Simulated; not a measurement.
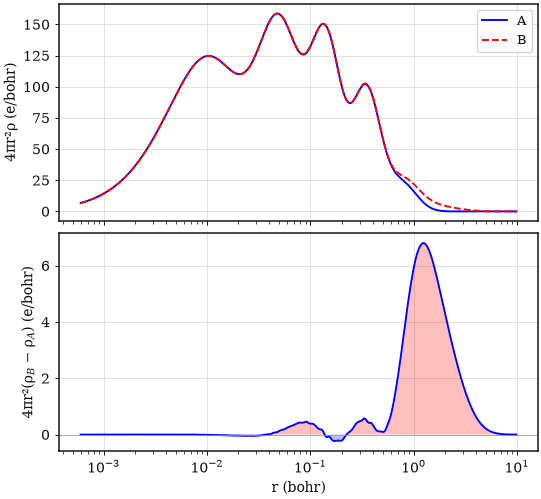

Two charge states of polonium were computed: Po in [Xe] 4f14 5d10 6s2 6p4 (open shells shared over both j by 2j + 1); Po¹²⁺ in [Xe] 4f14 5d4 (open shells shared over both j by 2j + 1). Computed with the in-house radial solver: Dirac Kohn-Sham, LDA (Slater exchange, Perdew-Wang correlation), spin-unpolarised, spherical densities, finite nucleus.

The plot shows both radial densities and the radial density of run B less that of run A; on the logarithmic r axis, areas aren't charges.

> Which run is A and which is B? Where does the charge move?

A is Po¹²⁺ in [Xe] 4f14 5d4 (open shells shared over both j by 2j + 1); B is Po in [Xe] 4f14 5d10 6s2 6p4 (open shells shared over both j by 2j + 1). B holds 12 electrons more than A where the difference is positive (most at r = 1.2 bohr) and hardly less anywhere, a net change of +12. The energy of B less that of A is −1182 eV.

Timing: of two timed runs behind this, the shorter took 0.17 s of wall time and the longer 3.9 s, on one thread (processor not recorded).
